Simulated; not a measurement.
**CHMg (doublet): inputs that go wrong at angle C1–Mg2–H3 = 137.7°**

2 inputs are run for CHMg (doublet) as typed; the log has to tell whether the result can be used and what must change.

Method: the settings change from run to run; program: unnamed code, Gaussian basis.

29 further runs of the same task are left out: 12 for a known fault of the program, 14 that didn't finish, 3 set aside as unsound or not needed. Runs told in other sessions of the task aren't counted.

## (1) What is computed

The geometry derives from a PBE0/def2-TZVP stationary point (not a proven minimum). One angle is set to the value named; bond lengths are kept.

3 atoms, charge 0, spin multiplicity 2.

Atoms are counted from 1 here; the program's logs count them from 0.

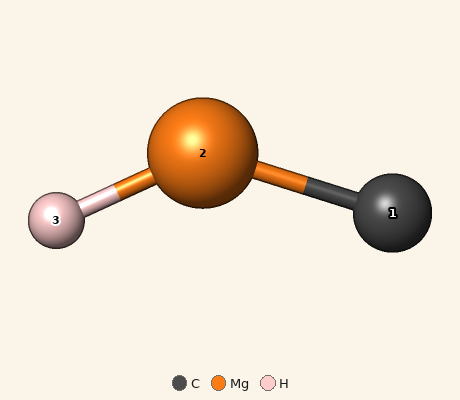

The geometry (carbon dark grey, magnesium orange, hydrogen pink); atoms are numbered from 1 in the order of the file.

## (2) Attempt 1

The input, in.yaml:

```yaml
crystal:
  periodic: [false, false, false]
  atoms:
    - {symbol: C, position_ang: [0.496591, 0.000000, 1.369067]}
    - {symbol: Mg, position_ang: [-0.260001, 0.000000, -0.586603]}
    - {symbol: H, position_ang: [0.352120, 0.000000, -2.168839]}
basis:
  gaussian: {orbitals: def2-mTZVP}
magnetization: {spin_polarized: false, initial_magnetization: 1}
hamiltonian: {xc: r2scan}
correlation: {active_space: {window: {electrons: 3, orbitals: 3}}}
scf: {lower_state_search: off}
```

Command:

```
> dft run in.yaml --threads 1 --pin off --events-out ev --progress --plain --max-ram 2393MiB
```

Log:

```text
Error: invalid value for `correlation.active_space`: it starts from restricted Hartree–Fock orbitals; set hamiltonian.xc: hf without magnetization.spin_polarized
```

Wall time 0.03 s (1 thread of Arm Neoverse V2, shared host).

What is wrong: The run was refused. An active space is asked on a functional's orbitals. To mend it, start from Hartree-Fock.

## (3) Attempt 2

The input, in.yaml:

```yaml
crystal:
  periodic: [false, false, false]
  atoms:
    - {symbol: C, position_ang: [0.496591, 0.000000, 1.369067]}
    - {symbol: Mg, position_ang: [-0.260001, 0.000000, -0.586603]}
    - {symbol: H, position_ang: [0.352120, 0.000000, -2.168839]}
basis:
  gaussian: {orbitals: 6-31G}
magnetization: {spin_polarized: false, initial_magnetization: 1}
correlation: {method: fic_mrcisd_q, electrons: outside_noble_gas}
scf: {lower_state_search: light}
output: {forces: true}
```

Launched as before.

Log:

```text
Error: this correlation method needs an active space: name one as the reference
```

Wall time 0.03 s (1 thread of Arm Neoverse V2, shared host).

What is wrong: The run was refused. This method needs an active space and has none. To mend it, add an active_space block.

## (4) How the runs ended

```tsv
attempt	level	ended	cause	time
1	CASSCF(3,3)/def2-mTZVP	refused	an active space is asked on a functional's orbitals	0.03 s
2	'fic_mrcisd_q'/6-31G	refused	this method needs an active space and has none	0.03 s
```

2 refused.
